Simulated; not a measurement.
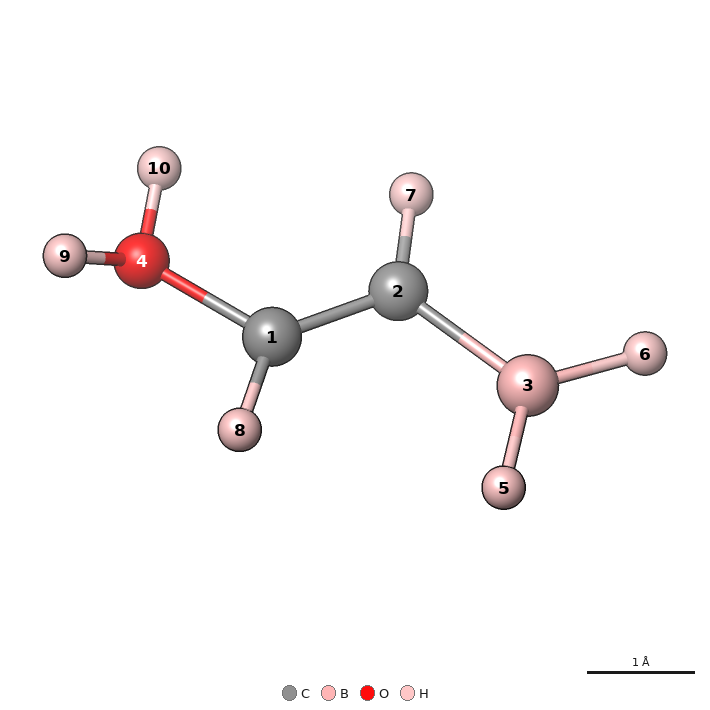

Orthographic view. Distant atoms are faded towards the background colour. The species has charge +1 and is a spin singlet. The computed structure is the end point of a PBE0-D4/def2-TZVP optimisation. No frequency run is at hand to confirm it as a minimum.

Write a Z-matrix (Å, degrees) in the order of the atom numbers, with these reference atoms: 2 to 1; 3 to 2, 1; 4 to 1, 2, 3; 5 to 3, 2, 1; 6 to 3, 5, 2; 7 to 2, 1, 4; 8 to 1, 2, 7; 9 to 4, 1, 8; 10 to 4, 9, 1.

```
C  
C    1   1.310
B    2   1.568   1   115.8
O    1   1.480   2   120.5   3  -176.5
H    3   1.190   2   117.9   1    -2.4
H    3   1.186   5   122.5   2  -179.9
H    2   1.088   1   121.6   4     2.8
H    1   1.081   2   131.4   7   178.8
H    4   0.975   1   115.6   8    40.5
H    4   0.975   9   111.7   1  -133.1
```

Time and hardware: the PBE0-D4/def2-TZVP run behind this (10 atoms in its input) took 57 s (wall time) on 2 threads of Arm Neoverse V2. The host was shared, so the time is rough. The program was a development build.
